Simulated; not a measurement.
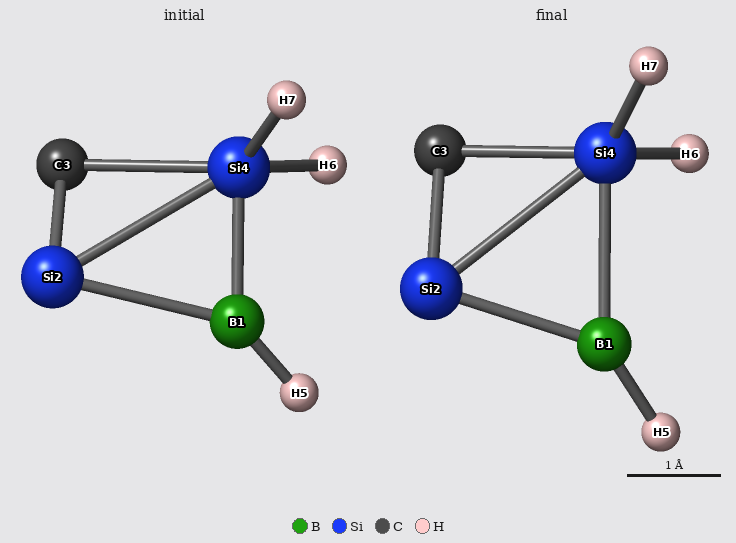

The structure of CH$_{3}$BSi$_{2}$ before (left) and after (right) a relaxation, at one scale.

A ball-and-stick model, seen at a tilt.



The calculation used RKS PBE-D4/def2-SVP. (force threshold 0.03 eV/Å; at most 250 steps)

Q: Describe what moved and what it gained.

A: The atom that moves furthest after the best rigid fit is H5 (0.44 Å). Largest moves by element: H 0.44 Å, B 0.24 Å, C 0.19 Å, Si 0.17 Å. Near-neighbour distances that change, for instance: B1–Si4 1.663 → 2.062 Å, Si2–C3 1.608 → 1.789 Å, B1–H5 1.080 → 1.210 Å, C3–Si4 2.046 → 1.919 Å. Among the angles between lasting bonds that change: B1–Si2–Si4 43.9° → 55.7°, B1–Si4–H7 115.2° → 124.3°, B1–Si4–Si2 58.5° → 51.5°. After 6 accepted moves (8 points after the start) the energy has fallen by 56.0 kcal/mol. Largest force component: 8 eV/Å at the start, 0.03 eV/Å at the end. The line search rejected the trial steps at points 3, 5 of the run, counted from 0. The run took 14 s on 2 threads of Arm Neoverse V1 (shared host).
